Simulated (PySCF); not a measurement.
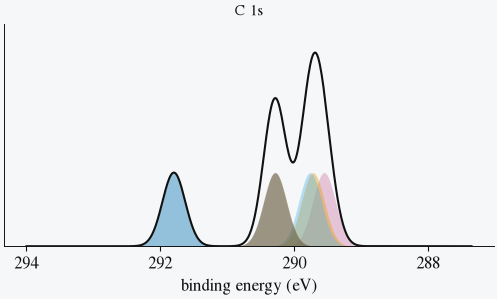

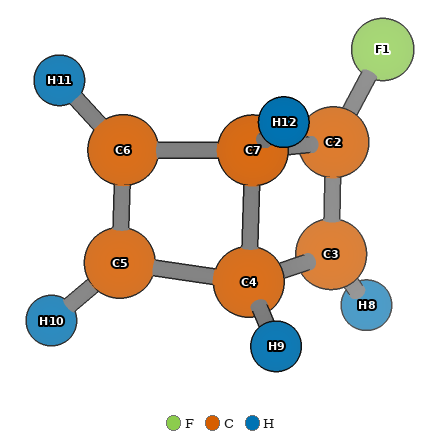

Simulated XPS of C₆H₅F, SMILES FC1=C[C@@H]2C=C[C@H]12. Vertical core-electron binding energies by ΔSCF (PBE, pcX-2 on the ionised atom, pcseg-1 elsewhere, spin-free X2C; PySCF, at a PBE0-D3(BJ)/def2-SVP geometry (no frequency check)), gas phase, against the vacuum level. One atom of each kind was ionised; within a panel, areas follow the number of like atoms, Gaussians of 0.4 eV full width. Only the regions named are shown. Lines closer than the width merge in the curve.

Assign the components.

Answer.
| level | atoms | binding energy (eV) |
| --- | --- | --- |
| C 1s | C2 | 291.8 |
| C 1s | C4 | 290.3 |
| C 1s | C7 | 290.3 |
| C 1s | C6 | 289.8 |
| C 1s | C5 | 289.7 |
| C 1s | C3 | 289.5 |

How large is the chemical shift across the C 1s region?

Answer. 2.2 eV, from C3 at 289.5 eV to C2 at 291.8 eV.

Timing: the PySCF run behind this (12 atoms in its input) took 61 s (wall time) on one thread of Arm Neoverse N1, with a peak memory of 0.54 GiB. The host was shared with other jobs.
